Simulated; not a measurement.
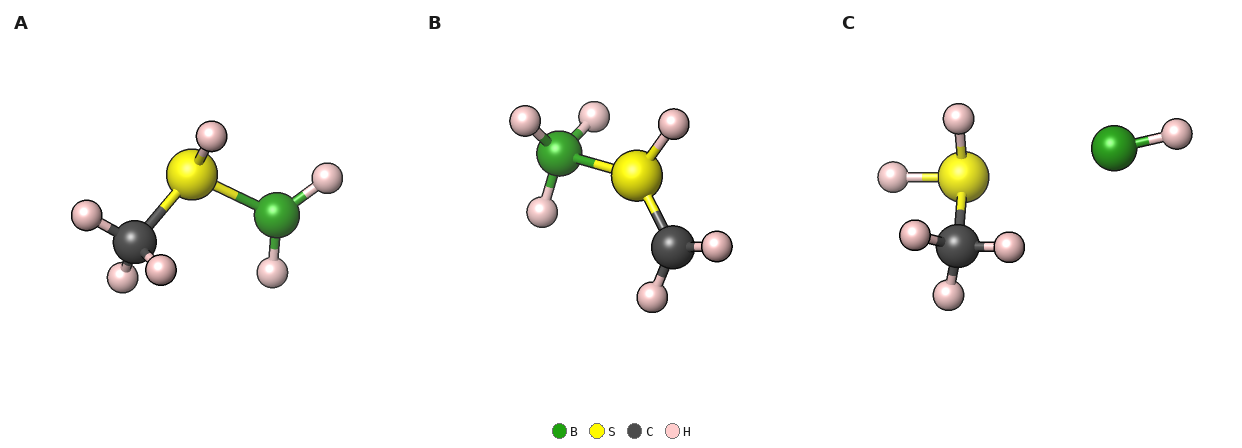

3 stationary structures of one formula. Charge +1, singlet. Geometries: PBE0-D4/def2-TZVP. Electronic energies: RHF-CCSD(T) (frozen core)/def2-TZVPP, without zero-point energy. No frequency run is at hand to confirm each as a minimum. Each is one conformer, not always the lowest.

Question: Rank them by energy, lowest first.

Answer: A is lowest; B lies 60.5 kcal/mol above it, C lies 85.3 kcal/mol above it.

Time and hardware: 3 timed runs behind this (CCSD(T)/def2-TZVPP; inputs of 9 atoms) took 29 to 32 s of wall time each, on 2 threads of Arm Neoverse V2. The hosts were shared, and the program was a development build.
